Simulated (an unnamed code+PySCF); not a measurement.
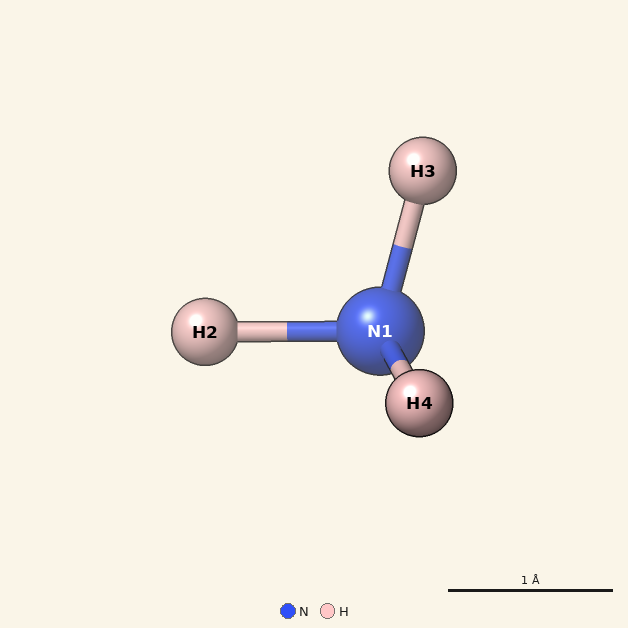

The picture comes from a calculation with the unnamed code+PySCF.

Orthographic view. Depth is shown by fading: the farther an atom, the more it takes the colour of the background. Geometry: a fixed input geometry, not necessarily a minimum.

Write a MOL file (V2000) with the atoms in numerical order, bonds sorted by atom number with the orders drawn, and coordinates in the frame of the picture: x right, y up, z towards the viewer, origin at the mean position.

```
NH3
                    3D

  4  3  0  0  0  0  0  0  0  0999 V2000
    0.1400   -0.1300   -0.2400 N   0  0  0  0  0  0  0  0  0  0  0  0
   -0.9300   -0.1400   -0.2800 H   0  0  0  0  0  0  0  0  0  0  0  0
    0.4000    0.8500   -0.1300 H   0  0  0  0  0  0  0  0  0  0  0  0
    0.3800   -0.5700    0.6500 H   0  0  0  0  0  0  0  0  0  0  0  0
  1  2  1  0
  1  3  1  0
  1  4  1  0
M  END
```
